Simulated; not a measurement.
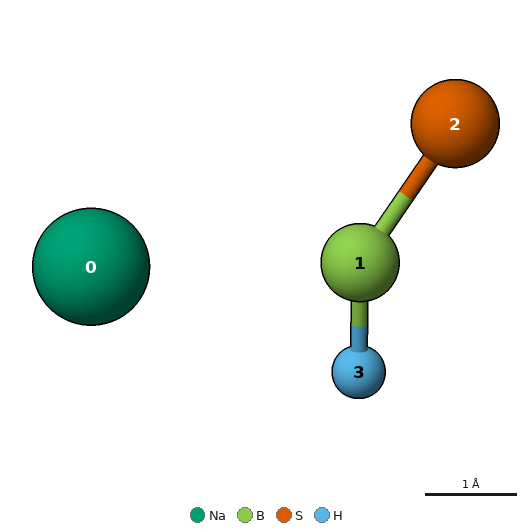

The picture shows the input geometry. Atoms are numbered from 0, in the order of the input.

Input file:

```yaml
crystal:
  periodic: [false, false, false]
  atoms:
    - {symbol: Na, position_ang: [-1.924876, 1.454013, -1.403544]}
    - {symbol: B, position_ang: [0.325258, -0.294405, 0.363284]}
    - {symbol: S, position_ang: [1.929199, -0.730612, -0.478371]}
    - {symbol: H, position_ang: [-0.329580, -0.428995, 1.518630]}
basis:
  gaussian: {orbitals: def2-SVPD}
total_charge: -1
hamiltonian: {xc: pbe, dispersion: d4}
relax: {f_tol: 0.03, max_steps: 250}
```

Command:

```sh
dft run in.yaml --threads 2 --pin off --events-out ev --progress --plain --max-ram 4352MiB
```

Result (its end):

```
688 factors; their error is unknown
mean field -15930.58401266 eV, -585.4381643275 hartree, gradient 1.5e-5 eV, S^2 0.000000; 2 other end points of the search recorded, 0 dependent functions left out
the calculation of the forces begins
reference -15930.58405386 eV, -585.4381658417 hartree; 17, 17 occupied and 56, 56 virtual orbitals, 688 factors
Total energy: -15930.73412352 eV, -585.4436808000 hartree
Atom 0 at    -1.723821     1.304499    -1.263519 Å, force     0.000349    -0.000328     0.001948 eV/Å
Atom 1 at     0.262629    -0.240116     0.302572 Å, force    -0.001051    -0.001662    -0.004442 eV/Å
Atom 2 at     1.735363    -0.661449    -0.420437 Å, force     0.006286    -0.000390    -0.002939 eV/Å
Atom 3 at    -0.274171    -0.402933     1.381383 Å, force    -0.005584     0.002380     0.005433 eV/Å
Dipole moment:     0.658348    -0.393889     0.209992 e Å
```

The calculation behind this (4 atoms in its input) took 16 s of wall time on 2 threads of Arm Neoverse V2. The host was shared, so the time is rough. The program was a development build.
